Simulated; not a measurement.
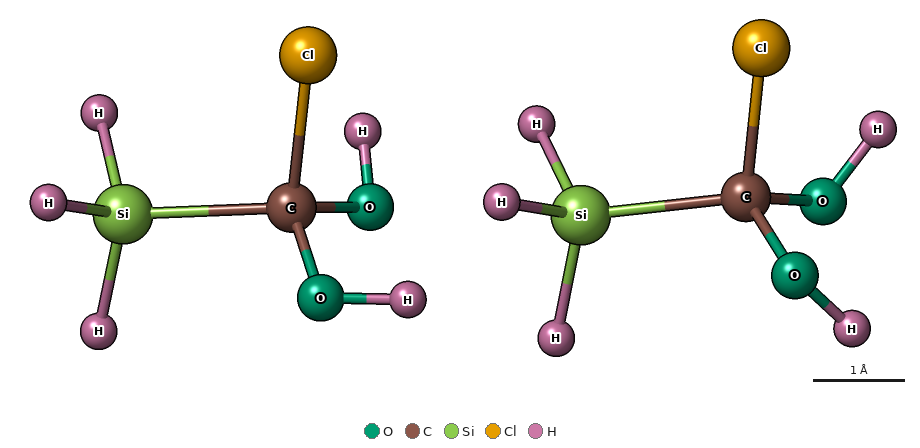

Two geometries of CH5ClO2Si, drawn at one scale. One is the start of a relaxation, the other its converged end. Style: ball-and-stick. Shown at a tilt.

These are results of RKS PBE0/def2-SVP, not measurements. Settings: no spin polarisation; force threshold 0.015 eV/Å; at most 40 steps.

### Which one is relaxed?

The left one is the relaxed one. The run was meant to prepare an end point of a later path (torsion) calculation, from a guessed geometry; whether the relaxed structure still is that end point isn't judged here. The atom that moves furthest after the best rigid fit is an H atom (0.79 Å). Largest moves by element: H 0.79 Å, O 0.31 Å, Cl 0.25 Å, C 0.14 Å, Si 0.08 Å. Among the contacts that change: C–Cl 1.790 → 1.909 Å, C–O 1.421 → 1.346 Å, H–Si 1.559 → 1.492 Å, C–Si 1.874 → 1.923 Å. Among the angles between lasting bonds that change: C–Si–H 115.9° → 110.1°, O–C–Si 115.7° → 110.6°, O–C–Cl 105.7° → 110.6°. Among other motions, groups turn about C–O by about 60°, C–O by about 60°. The energy falls by 14.7 kcal/mol in 19 accepted moves (22 points after the start). The largest force component goes from 2.5 to 0.013 eV/Å. The line search rejected the trial steps at points 8, 11, 19 of the run, counted from 0. The run took 64 s on 2 threads of Intel(R) Xeon(R) Platinum 8488C (Sapphire Rapids), on a shared host, peak memory 0.25 GiB.
